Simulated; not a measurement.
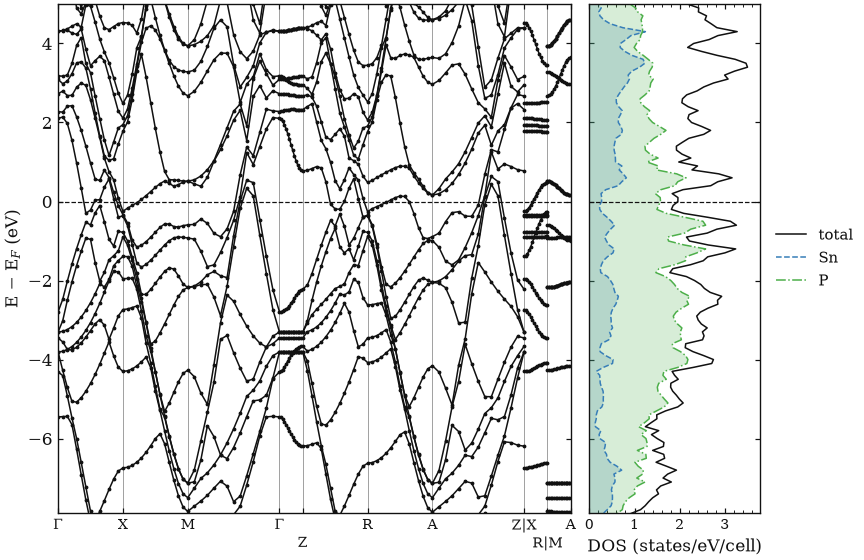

Band structure and density of states. Energies are counted from the Fermi level. The partial curves are projected on Löwdin-orthogonalised atomic shells.

**What lattice type does the k path imply?**

A primitive tetragonal lattice: the path Γ–X–M–Γ–Z–R–A–Z|X–R|M–A runs through the special points of its Brillouin zone.

System: SnP4, space group P4mm (No. 99), 5 atoms in the cell.

```xyz
5
Lattice="3.3184 0.0000 0.0000 0.0000 3.3184 0.0000 0.0000 0.0000 9.2431" Properties=species:S:1:pos:R:3 pbc="T T T"
Sn    1.6592    1.6592    8.0423
P     1.6592    1.6592    1.6428
P     1.6592    0.0000    5.3429
P     0.0000    1.6592    5.3429
P     0.0000    0.0000    1.2551
```

DFT PBE, scalar-relativistic, plane waves, PAW, no spin polarisation, 12×12×4 k mesh, 420 eV cutoff.

**Metal, semiconductor or insulator?**

A metal: 5 bands cross the Fermi level along this path.

**Which levels at Γ lie nearest to the Fermi level?**

At Γ the nearest levels lie 2.79 eV below and 2.10 eV above the Fermi level.

**What carries the states at the Fermi level?**

By projected weight, the states within 0.3 eV of the Fermi level are P (85 %) and Sn (15 %).

**On which lines of the path do bands cross the Fermi level?**

Bands cross the Fermi level on Γ–X, X–M, M–Γ, Z–R, R–A, A–Z and X–R, and not on Γ–Z and M–A.

The structure is an invented one, so it need not be a known or stable phase.

Run time: the PBE single point behind this (5 atoms in its input) needed 3.3 min of wall time on one thread of Intel Xeon at 2.5 GHz (Skylake/Cascade Lake), with a peak memory of 0.54 GiB. Launch command: `dft run input.yaml --threads 1 --pin off --max-ram 2560MiB --backend cpu --events-out ev --progress --plain --runs-dir out`. The host was shared, so the time is rough. The program was a development build.
